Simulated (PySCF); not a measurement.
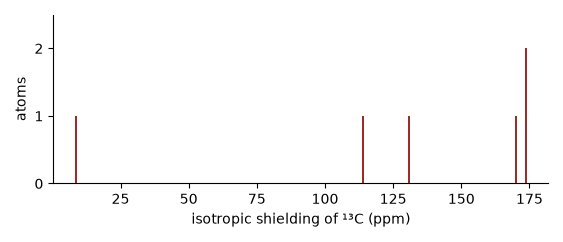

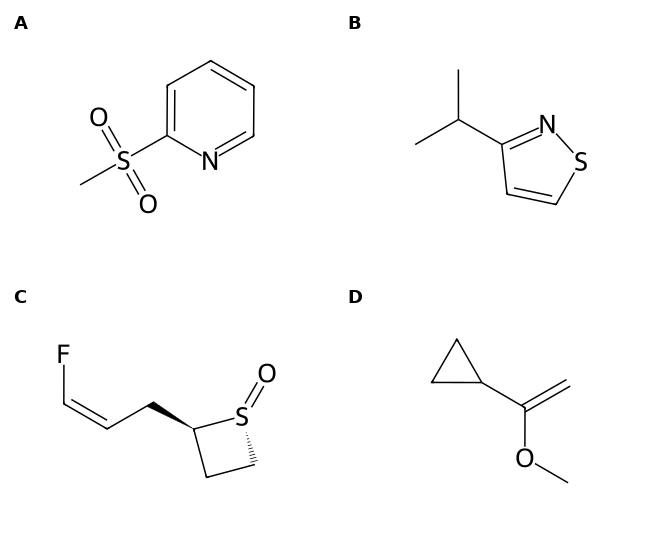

The sticks are computed shieldings of one of the molecules, for one fixed geometry (GFN2-xTB) with near-equal lines merged to their mean. Low shielding means a high chemical shift. Method: GIAO PBE0/pcSseg-1 NMR shielding, non-relativistic, gas phase (PySCF 2.14.0).

Match the spectrum to a structure.

Answer. D, `C=C(OC)C1CC1`. Its 6 C atoms give lines at 8.5, 113.8, 130.7, 170.0, 173.7 (2 atoms) ppm.

Run times: 4 timed runs behind this (PBE0/pcSseg-1 NMR shielding; inputs of 17 to 18 atoms) took 18 to 39 s of wall time each, on one thread (processor not recorded).
